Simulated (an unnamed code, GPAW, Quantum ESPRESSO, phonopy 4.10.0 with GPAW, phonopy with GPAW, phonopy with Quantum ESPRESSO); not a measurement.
# KMgI3 (Pm-3m): frozen phonons in the unit cell, part 2 of 3

Aim: the zone-centre modes of KMgI3 (Pm-3m) from the forces on displaced atoms, in more than one program.

unnamed code; DFT PBE, scalar-relativistic, plane waves, PAW (first level; the others are named where they enter).

So far. Step 4 (Relaxing the cell and atoms): Little changed from the start: no atom moved by 0.005 Å and no cell edge by 0.1 %. Step 5 (Tight relaxation): The pressure is down to 0.004 GPa, small enough for phonons. The relaxed cell has a = 5.854 Å (conventional setting).

The structure was built from a prototype and need not be the compound's stable phase.

## Step 6: Linear response in the unnamed code

Linear response needs no supercell and no finite shift, so it serves as the reference. The response to a field is asked too, for the Born charges and infrared strengths.

Contents of input.yaml:

```yaml
crystal:
  lattice:
    - [5.8539717939, 0.0, 0.0]
    - [0.0, 5.8539717939, 0.0]
    - [0.0, 0.0, 5.8539717939]
  atoms:
    - { symbol: K, position: [0.0, 0.0, 0.0] }
    - { symbol: Mg, position: [0.5, 0.5, 0.5] }
    - { symbol: I, position: [0.5, 0.5, 0.0] }
    - { symbol: I, position: [0.5, 0.0, 0.5] }
    - { symbol: I, position: [0.0, 0.5, 0.5] }
kpoints:
  mp_grid: { grid: [4, 4, 4] }
hamiltonian:
  xc: pbe
scf:
  occupations: { method: fixed }
output:
  eigenvalues: true
phonons:
  method: dfpt
  dielectric: true
  rigid_motions: translations
```

On the command line:

```sh
dft run input.yaml --threads 2 --pin off --max-ram 5120MiB --backend cpu --events-out ev --progress --plain --runs-dir out
```

Numbers of over 12 decimals in the logs are rounded to 6 here.

What it wrote:

```text
[...]
Crystal: 5 atoms, lattice volume = 200.610 Å³
Basis set: ecut = 420 eV, 3887 PW (Γ), exchange–correlation on 80×80×80 points (8 copies of the dense FFT grid, shifted against one another)
Bands: 42, of which v1, the nominal top of the filled ones, is band 35 counted from 1 (34 counted from 0)
Symmetry: 48 space group operations
k-points: 30 of 64 (irreducible under 2 space group operations, time reversal used)
[...]
SCF iter   1: F=—  HF=-26006.010647 eV  |F-HF|=—  |Δ(HF+E_count)|=         —  Δρ=8.31e-4  dr2=2.55e-3  ethr=1.77e-3  ⟨swp⟩=5.9  Hψ=4649  notcnv=0  defer=139
[...]
SCF iter   9: F=-26006.010129 eV  HF=-26006.010129 eV  |F-HF|=5.09e-11  |Δ(HF+E_count)|=  1.42e-10  Δρ=1.50e-7  dr2=8.63e-11  ethr=1.00e-12  ⟨swp⟩=19.7  Hψ=9951  notcnv=0
SCF 1 converged in 9 iterations: F = -26006.010129 eV  dr2 = 8.63e-11
[...]
DFPT response loops at Γ: preconditioner auto → none (the input reference at scf.mixing.eps_inf says where Resta's filter doesn't serve); β = 0.50; Broyden in place of MSR1
── the response to a field inside a basis, on 4×4×4 k-points: an SCF that follows is theirs, and a resumed run solves both again ──
Bands: 36, of which v1, the nominal top of the filled ones, is band 35 counted from 1 (34 counted from 0)
k-points: 4 of 64
[...]
Eigensolver: Dense (4 Hₖ)
SCF iter   1: F=—  HF=-26005.949206 eV  |F-HF|=—  |Δ(HF+E_count)|=         —  Δρ=1.45e-4  dr2=1.04e-5  ethr=1.00e-1
[...]
SCF iter   4: F=-26005.949226 eV  HF=-26005.949226 eV  |F-HF|=1.73e-8  |Δ(HF+E_count)|=   1.51e-7  Δρ=2.08e-6  dr2=6.42e-9  ethr=1.53e-10
SCF 1 converged in 4 iterations: F = -26005.949226 eV  dr2 = 6.42e-9
[...]
WARN: field response: ε∞ stands inside a basis, on 4×4×4 points; the force constants stand on the 4×4×4 k-mesh, whose period is 10.85 times the interband length at k = (0.0000, 0.0000, 0.0000), direct gap 1.682 eV, under 14: take them and everything formed from them as unconverged, and compare with a denser kpoints.mp_grid
SCF converged after 9 iterations
Free energy (F): -26006.010129 eV
[...]
Internal energy: -26006.010129 eV  (E = F + TS)
E sigma→0 (E₀):  -26006.010129 eV
Fermi energy:    3.803822 eV
[...]
--- Band table (eV; the first three rows and the last of 30) ---
  k-point 0: bands = [... 31 lower, 2.9919, 3.3139, 3.3139, 3.3139, 4.9959, 7.1590, 8.8745, 8.8745, ... 3 higher]
  k-point 1: bands = [... 31 lower, 2.8095, 2.8721, 3.2118, 3.2118, 5.9185, 7.8345, 9.1181, 9.1738, ... 3 higher]
  k-point 2: bands = [... 31 lower, 2.5559, 2.7617, 3.1718, 3.1718, 7.1614, 8.6279, 8.8838, 9.6025, ... 3 higher]
  k-point 29: bands = [... 31 lower, 2.8196, 3.8038, 3.8038, 3.8038, 7.5987, 8.1755, 8.1755, 8.1755, ... 3 higher]
--- Phonons (Γ-DFPT): 4 representative perturbations + reference, on 30 of 64 k-points (Σ response iterations 15) ---
  k mesh reduced under 2 symmetry operations, with k and −k counted as one. Each operation leaves every solved perturbation unchanged. A smaller set is not considered because the run solves the response to a homogeneous field
  ASR residual: 3.475e-4 → 0.000e0 eV/Å²; symmetrization residual: 7.484e-6 eV/Å²
  ASR residual per site (eV/Å²): 2.28e-5 3.47e-4 1.14e-4 1.14e-4 1.14e-4
  Γ frequencies (cm⁻¹): -24.43 -24.43 -24.43 0.00 0.00 0.00 24.08 24.08 24.08 51.84 51.84 51.84 141.64 141.64 141.64
  ε∞ (high-frequency dielectric tensor):
        3.883730     0.000000     0.000000
        0.000000     3.883730     0.000000
        0.000000     0.000000     3.883730
  softest optical mode at Γ: -24.43 cm⁻¹; the repairs (sum rule, projections) moved no ω² at Γ by more than (2.27 cm⁻¹)²
  Born effective charges Z* (e; rows j = field, columns β = displacement):
    site 0:
         1.37824    0.00000   -0.00000
         0.00000    1.37824    0.00000
         0.00000    0.00000    1.37824
    site 1:
         2.74196   -0.00000    0.00000
        -0.00000    2.74196    0.00000
         0.00000    0.00000    2.74196
    site 2:
        -0.79779    0.00000    0.00000
        -0.00000   -0.79779    0.00000
        -0.00000    0.00000   -2.52462
    site 3:
        -0.79779    0.00000   -0.00000
         0.00000   -2.52462    0.00000
         0.00000    0.00000   -0.79779
    site 4:
        -2.52462    0.00000    0.00000
        -0.00000   -0.79779    0.00000
         0.00000    0.00000   -0.79779
  Z* charge neutrality: 1.505e-2 e pre-enforcement
  solved inside a basis spanned on kpoints, on 4×4×4 k-points, its susceptibility summed on 8×8×8: ε∞ is read to err by 9.6e-3, Z* by 2.6e-2 e (field_mesh: kpoints solves on kpoints); Z* is corrected for what the basis lacks
  optical modes at Γ without the LO–TO term, one row a degenerate level:
      ω (cm⁻¹)  modes    IR ((D/Å)²/amu)
        -24.43      3             5.0719
         24.08      3             0.0000
         51.84      3             2.4528
        141.64      3            21.4180
  optical modes at Γ + LO–TO along q̂ = [1.0000, 0.0000, 0.0000]:
      ω (cm⁻¹)  modes    IR ((D/Å)²/amu)
        -24.43      2             3.3813
         24.08      3             0.0000
         28.94      1             0.1236
         51.84      2             1.6352
         66.22      1             0.3506
        141.64      2            14.2787
        208.18      1             9.1734
  optical modes at Γ + LO–TO along q̂ = [0.0000, 1.0000, 0.0000]:
      ω (cm⁻¹)  modes    IR ((D/Å)²/amu)
        -24.43      2             3.3813
         24.08      3             0.0000
         28.94      1             0.1236
         51.84      2             1.6352
         66.22      1             0.3506
        141.64      2            14.2787
        208.18      1             9.1734
  optical modes at Γ + LO–TO along q̂ = [0.0000, 0.0000, 1.0000]:
      ω (cm⁻¹)  modes    IR ((D/Å)²/amu)
        -24.43      2             3.3813
         24.08      3             0.0000
         28.94      1             0.1236
         51.84      2             1.6352
         66.22      1             0.3506
        141.64      2            14.2787
        208.18      1             9.1734
```

Wall time 93 s (2 threads of Arm Neoverse V2, shared host); peak memory 1.3 GiB; 3.1 min of CPU time.

Worked out from the results:

- sum-rule residual before enforcement: 3.47e-4 eV/Å²
- miss of the charge sum rule: 0.01505 e
- estimated error of the dielectric tensor: 0.009597
- estimated error of the Born charges: 0.02626 e
- highest optical zone-centre mode (no LO-TO term): 141.6 cm⁻¹
- lowest optical zone-centre mode: -24.43 cm⁻¹
- mean high-frequency dielectric constant: 3.884
- largest Born charge in size (third of the trace): 2.742 e
- highest mode moved by the LO-TO term: 208.2 cm⁻¹

No LO-TO term; unit eigenvectors of the mass-weighted matrix. Modes at Γ, with each element's share of the kinetic energy (negative means imaginary):

```
mode  frequency (cm⁻¹)  symmetry  K %  Mg %  I %
   1             -24.4       T1u   89     0   11
   2             -24.4       T1u   89     0   11
   3             -24.4       T1u   89     0   11
   4               0.0       T1u    9     5   86
   5               0.0       T1u    9     5   86
   6               0.0       T1u    9     5   86
   7              24.1       T2u    0     0  100
   8              24.1       T2u    0     0  100
   9              24.1       T2u    0     0  100
  10              51.8       T1u    3    30   67
  11              51.8       T1u    3    30   67
  12              51.8       T1u    3    30   67
  13             141.6       T1u    0    64   36
  14             141.6       T1u    0    64   36
  15             141.6       T1u    0    64   36
```

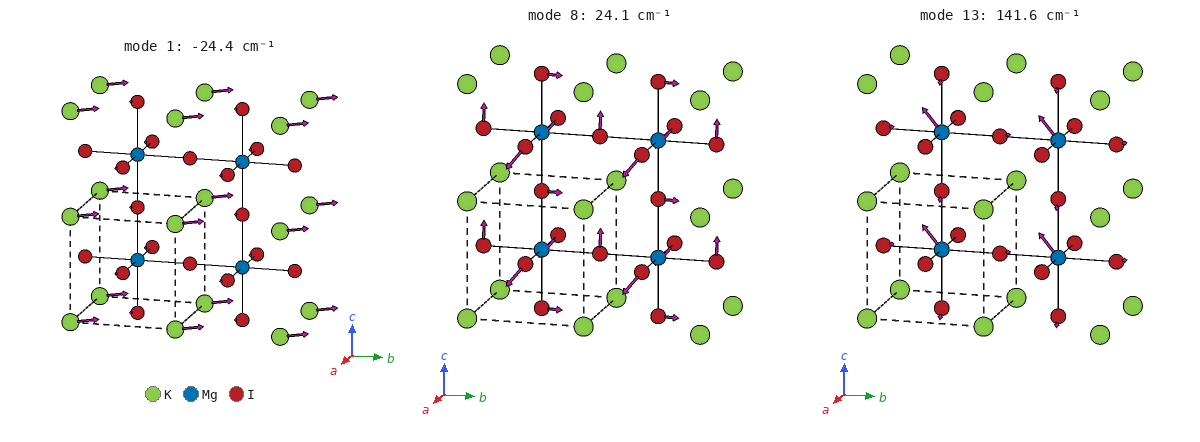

Displacement patterns of modes 1, 8 and 13 at Γ; arrows are exaggerated. 1×2×2 cells are drawn. Some periodic images of atoms are drawn too.

Transverse modes; imaginary modes left out. Infrared lines, with heights relative to the strongest:

```
position (cm⁻¹)  label  IR intensity ((D/Å)²/amu), degenerate modes summed, relative
             24    T2u                                                           0.0
             52    T1u                                                            11
            142    T1u                                                           100
```

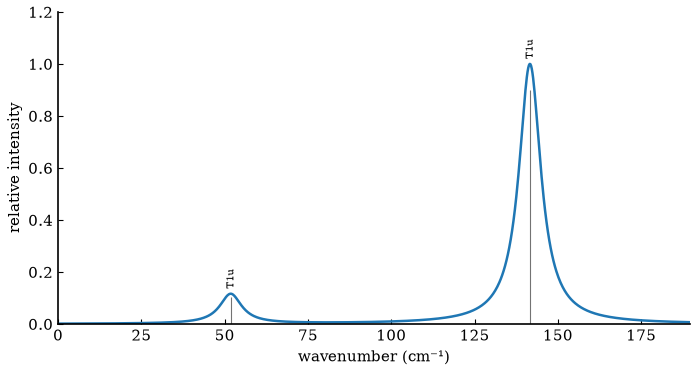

The infrared spectrum, broadened with Lorentzians of width 8 cm⁻¹; bars mark the lines.

The lowest optical mode at Γ is imaginary, 24i cm⁻¹.

## Step 7: Displaced cells, GPAW PBE

At the zone centre all cells move alike, so single atoms of the unit cell are moved, by 0.02 Å along the few directions that symmetry leaves unlike. Plane waves don't move with the atoms and converge with the cutoff; the PAW setups add fixed atomic parts.

This step: DFT PBE, scalar-relativistic, plane waves, GPAW PAW setups (GPAW 26.7.0).

Contents of forces.py:

```python
import os
import numpy as np
from ase.io import read, write
from gpaw import GPAW, PW, FermiDirac
from glob import glob
from ase.parallel import parprint, world

def calculator(label):
    return GPAW(mode=PW(600), xc='PBE', kpts={'size': (4, 4, 4), 'gamma': True}, occupations=FermiDirac(0.01),
                convergence={'forces': 1e-4, 'density': 1e-7}, maxiter=200, txt=label + '.txt')

forces = []
for name in sorted(glob('POSCAR-*')):
    atoms = read(name, format='vasp')
    atoms.calc = calculator(name.replace('POSCAR', 'disp'))
    forces.append(atoms.get_forces())
    parprint(name, 'energy', round(atoms.get_potential_energy(), 6), 'eV  largest force', round(float(abs(forces[-1]).max()), 5), 'eV/A', flush=True)
if world.rank == 0:
    np.save('forces.npy', np.array(forces))
```

Contents of POSCAR:

```
K  Mg I 
 1.0000000000000000
     5.8539717939000004    0.0000000000000000    0.0000000000000000
     0.0000000000000000    5.8539717939000004    0.0000000000000000
     0.0000000000000000    0.0000000000000000    5.8539717939000004
 K   Mg  I  
   1   1   3
Direct
  0.0000000000000000  0.0000000000000000  0.0000000000000000
  0.4999999999999999  0.4999999999999999  0.4999999999999999
  0.4999999999999999  0.4999999999999999  0.0000000000000000
  0.4999999999999999  0.0000000000000000  0.4999999999999999
  0.0000000000000000  0.4999999999999999  0.4999999999999999
```

Contents of displace.py:

```python
import phonopy
from phonopy.interface.calculator import read_crystal_structure, write_supercells_with_displacements

cell, info = read_crystal_structure('POSCAR', interface_mode='vasp')
ph = phonopy.Phonopy(cell, supercell_matrix=[1, 1, 1], primitive_matrix='P')
ph.generate_displacements(distance=0.02)
write_supercells_with_displacements('vasp', ph.supercell, ph.supercells_with_displacements)
ph.save('phonopy_disp.yaml')
print(len(ph.supercells_with_displacements), 'displaced supercells of', len(ph.supercell), 'atoms')
```

On the command line:

```sh
python displace.py
mpirun -n 2 gpaw python forces.py
```

What it wrote:

```text
POSCAR-001 energy -13.04291 eV  largest force 0.00148 eV/A
POSCAR-002 energy -13.042654 eV  largest force 0.03425 eV/A
POSCAR-003 energy -13.042494 eV  largest force 0.05096 eV/A
```

The largest force components lie between 0.0015 and 0.051 eV/Å; forces this small want a tight SCF.

## Step 8: From forces to phonons, GPAW PBE

Forces over shifts give the constants, symmetry fills in the rest, and the drift of the forces is removed so that the acoustic modes vanish at Γ.

Contents of phonons.py:

```python
import numpy as np
import phonopy

ph = phonopy.load('phonopy_disp.yaml', produce_fc=False, is_nac=False)
f = np.load('forces.npy')
ph.forces = f - f.mean(axis=1, keepdims=True)
ph.produce_force_constants()
ph.symmetrize_force_constants()
ph.run_qpoints([[0, 0, 0]])
print('THz', np.round(ph.qpoints.frequencies[0], 3))
ph.set_irreps([0, 0, 0], degeneracy_tolerance=0.05)
ph.show_irreps()
```

On the command line:

```sh
python phonons.py
```

What it wrote:

```text
THz [-0.745 -0.745 -0.745 -0.    -0.     0.     0.714  0.714  0.714  1.542
  1.542  1.542  4.247  4.247  4.247]

-------------------------------
  Irreducible representations
-------------------------------
q-point: [0. 0. 0.]
Point group: m-3m
Point group at q-point: m-3m

Original rotation matrices:

     1         2         3         4         5         6
 --------  --------  --------  --------  --------  --------
  1  0  0  -1  0  0   0 -1  0   0  1  0  -1  0  0   1  0  0
  0  1  0   0 -1  0   1  0  0  -1  0  0   0 -1  0   0  1  0
  0  0  1   0  0 -1   0  0  1   0  0 -1   0  0  1   0  0 -1

     7         8         9        10        11        12
 --------  --------  --------  --------  --------  --------
  0  1  0   0 -1  0   1  0  0  -1  0  0   0 -1  0   0  1  0
 -1  0  0   1  0  0   0 -1  0   0  1  0  -1  0  0   1  0  0
  0  0  1   0  0 -1   0  0 -1   0  0  1   0  0 -1   0  0  1

    13        14        15        16        17        18
 --------  --------  --------  --------  --------  --------
 -1  0  0   1  0  0   0  1  0   0 -1  0   0  0  1   0  0 -1
  0  1  0   0 -1  0   1  0  0  -1  0  0   1  0  0  -1  0  0
  0  0 -1   0  0  1   0  0 -1   0  0  1   0  1  0   0 -1  0

    19        20        21        22        23        24
 --------  --------  --------  --------  --------  --------
  0  0  1   0  0 -1   0  0  1   0  0 -1   0  0  1   0  0 -1
  0 -1  0   0  1  0  -1  0  0   1  0  0   0  1  0   0 -1  0
  1  0  0  -1  0  0   0 -1  0   0  1  0  -1  0  0   1  0  0

    25        26        27        28        29        30
 --------  --------  --------  --------  --------  --------
  0  0 -1   0  0  1   0  0 -1   0  0  1   0  0 -1   0  0  1
  1  0  0  -1  0  0   0 -1  0   0  1  0  -1  0  0   1  0  0
  0 -1  0   0  1  0  -1  0  0   1  0  0   0  1  0   0 -1  0

    31        32        33        34        35        36
 --------  --------  --------  --------  --------  --------
  0  0 -1   0  0  1   0  1  0   0 -1  0   1  0  0  -1  0  0
[...]
37        38        39        40        41        42
 --------  --------  --------  --------  --------  --------
[...]
43        44        45        46        47        48
 --------  --------  --------  --------  --------  --------
[...]
Transformation matrix:

 1.000  0.000  0.000
 0.000  1.000  0.000
 0.000  0.000  1.000

Rotation matrices after transformation matrix:

     E         i        C4        S4       C4^2       sgh
 --------  --------  --------  --------  --------  --------
[...]
C4        S4       C4^2       sgh       C2        sgd
 --------  --------  --------  --------  --------  --------
[...]
C4^2       sgh       C2        sgd       C3        S6
 --------  --------  --------  --------  --------  --------
[...]
C2        sgd       C3        S6        C4        S4
 --------  --------  --------  --------  --------  --------
[...]
C3        S6        C2        sgd       C3        S6
 --------  --------  --------  --------  --------  --------
[...]
C4        S4        C3        S6        C4        S4
 --------  --------  --------  --------  --------  --------
[...]
0  1  0   0 -1  0   0  0  1   0  0 -1   0  0  1   0  0 -1
  1  0  0  -1  0  0   1  0  0  -1  0  0   0 -1  0   0  1  0

    C3        S6        C2        sgd       C3        S6
 --------  --------  --------  --------  --------  --------
  0 -1  0   0  1  0  -1  0  0   1  0  0   0 -1  0   0  1  0
  0  0  1   0  0 -1   0  0  1   0  0 -1   0  0 -1   0  0  1
 -1  0  0   1  0  0   0  1  0   0 -1  0   1  0  0  -1  0  0

    C2        sgd       C3        S6        C4        S4
 --------  --------  --------  --------  --------  --------
 -1  0  0   1  0  0   0  1  0   0 -1  0   1  0  0  -1  0  0
  0  0 -1   0  0  1   0  0 -1   0  0  1   0  0 -1   0  0  1
  0 -1  0   0  1  0  -1  0  0   1  0  0   0  1  0   0 -1  0

Character table:

  1 (  -0.745): T1u
    ( 3,   0.0) ( 3, 180.0) ( 1,   0.0) ( 1, 180.0) ( 1, 180.0) ( 1,   0.0)
    ( 1,   0.0) ( 1, 180.0) ( 1, 180.0) ( 1,   0.0) ( 1, 180.0) ( 1,   0.0)
    ( 1, 180.0) ( 1,   0.0) ( 1, 180.0) ( 1,   0.0) ( 0,   0.0) ( 0,   0.0)
    ( 1, 180.0) ( 1,   0.0) ( 0,   0.0) ( 0,   0.0) ( 1,   0.0) ( 1, 180.0)
    ( 0,   0.0) ( 0,   0.0) ( 1, 180.0) ( 1,   0.0) ( 0,   0.0) ( 0,   0.0)
    ( 1,   0.0) ( 1, 180.0) ( 0,   0.0) ( 0,   0.0) ( 1,   0.0) ( 1, 180.0)
    ( 0,   0.0) ( 0,   0.0) ( 1, 180.0) ( 1,   0.0) ( 0,   0.0) ( 0,   0.0)
    ( 1, 180.0) ( 1,   0.0) ( 0,   0.0) ( 0,   0.0) ( 1,   0.0) ( 1, 180.0)

  4 (  -0.000): T1u
    ( 3,   0.0) ( 3, 180.0) ( 1,   0.0) ( 1, 180.0) ( 1, 180.0) ( 1,   0.0)
    ( 1,   0.0) ( 1, 180.0) ( 1, 180.0) ( 1,   0.0) ( 1, 180.0) ( 1,   0.0)
    ( 1, 180.0) ( 1,   0.0) ( 1, 180.0) ( 1,   0.0) ( 0,   0.0) ( 0,   0.0)
    ( 1, 180.0) ( 1,   0.0) ( 0,   0.0) ( 0,   0.0) ( 1,   0.0) ( 1, 180.0)
    ( 0,   0.0) ( 0,   0.0) ( 1, 180.0) ( 1,   0.0) ( 0,   0.0) ( 0,   0.0)
    ( 1,   0.0) ( 1, 180.0) ( 0,   0.0) ( 0,   0.0) ( 1,   0.0) ( 1, 180.0)
    ( 0,   0.0) ( 0,   0.0) ( 1, 180.0) ( 1,   0.0) ( 0,   0.0) ( 0,   0.0)
    ( 1, 180.0) ( 1,   0.0) ( 0,   0.0) ( 0,   0.0) ( 1,   0.0) ( 1, 180.0)

  7 (   0.714): T2u
[...]
10 (   1.542): T1u
[...]
13 (   4.247): T1u
    ( 3,   0.0) ( 3, 180.0) ( 1,   0.0) ( 1, 180.0) ( 1, 180.0) ( 1,   0.0)
    ( 1,   0.0) ( 1, 180.0) ( 1, 180.0) ( 1,   0.0) ( 1, 180.0) ( 1,   0.0)
    ( 1, 180.0) ( 1,   0.0) ( 1, 180.0) ( 1,   0.0) ( 0,   0.0) ( 0,   0.0)
    ( 1, 180.0) ( 1,   0.0) ( 0,   0.0) ( 0,   0.0) ( 1,   0.0) ( 1, 180.0)
    ( 0,   0.0) ( 0,   0.0) ( 1, 180.0) ( 1,   0.0) ( 0,   0.0) ( 0,   0.0)
    ( 1,   0.0) ( 1, 180.0) ( 0,   0.0) ( 0,   0.0) ( 1,   0.0) ( 1, 180.0)
    ( 0,   0.0) ( 0,   0.0) ( 1, 180.0) ( 1,   0.0) ( 0,   0.0) ( 0,   0.0)
    ( 1, 180.0) ( 1,   0.0) ( 0,   0.0) ( 0,   0.0) ( 1,   0.0) ( 1, 180.0)
```

Worked out from the results:

```
highest optical zone-centre mode (no LO-TO term) : 141.7 cm⁻¹
lowest optical zone-centre mode                  : -24.86 cm⁻¹
```

No LO-TO term; unit eigenvectors of the mass-weighted matrix. The modes at Γ (shares of kinetic energy by element, %) (negative means imaginary):

```
mode  frequency (cm⁻¹)  symmetry  K %  Mg %  I %
   1             -24.9       T1u   88     0   11
   2             -24.9       T1u   88     0   11
   3             -24.9       T1u   88     0   11
   4               0.0       T1u    9     5   86
   5               0.0       T1u    9     5   86
   6               0.0       T1u    9     5   86
   7              23.8       T2u    0     0  100
   8              23.8       T2u    0     0  100
   9              23.8       T2u    0     0  100
  10              51.4       T1u    3    31   67
  11              51.4       T1u    3    31   67
  12              51.4       T1u    3    31   67
  13             141.7       T1u    0    64   36
  14             141.7       T1u    0    64   36
  15             141.7       T1u    0    64   36
```

The highest optical mode goes from 141.6 cm⁻¹ in the first level to 141.7 cm⁻¹ in the same cell.

## Step 9: The two compared: unnamed-code PBE and GPAW PBE 600

Modes are matched by rank at each shared wavevector, so modes of unlike symmetry can be paired where their order differs.

Worked out from the results:

- root-mean-square difference: 0.33 cm⁻¹
- largest difference: 0.43 cm⁻¹

Mode numbers are those of the first run; the acoustic modes at Γ are left out. Frequencies side by side, by row:

```
q (reciprocal lattice)  mode  unnamed PBE (cm⁻¹)  GPAW PBE 600 (cm⁻¹)
                 0 0 0     1             -24.43               -24.86
                 0 0 0     2             -24.43               -24.86
                 0 0 0     3             -24.43               -24.86
                 0 0 0     7              24.08                 23.8
                 0 0 0     8              24.08                 23.8
                 0 0 0     9              24.08                 23.8
                 0 0 0    10              51.84                51.43
                 0 0 0    11              51.84                51.43
                 0 0 0    12              51.84                51.43
                 0 0 0    13              141.6                141.7
                 0 0 0    14              141.6                141.7
                 0 0 0    15              141.6                141.7
```

The largest difference on the solved modes is 0.43 cm⁻¹, 0.30 % of the first level's highest frequency.

(Part 2 of 3 ends here.)

[Host names and launcher messages were left out of these logs when they were recorded.]

[Logs are printed without paths, hosts, clocks, repeated set-up lines and the standing remarks that a program may print on its own settings, such as how far it seeks lower states.]

[Hosts, paths, dates, database ids (printed as entryN), source tags and the programs' standing remarks are cut or masked in the printed files.]

[This study's Quantum ESPRESSO runs used version 7.5.]
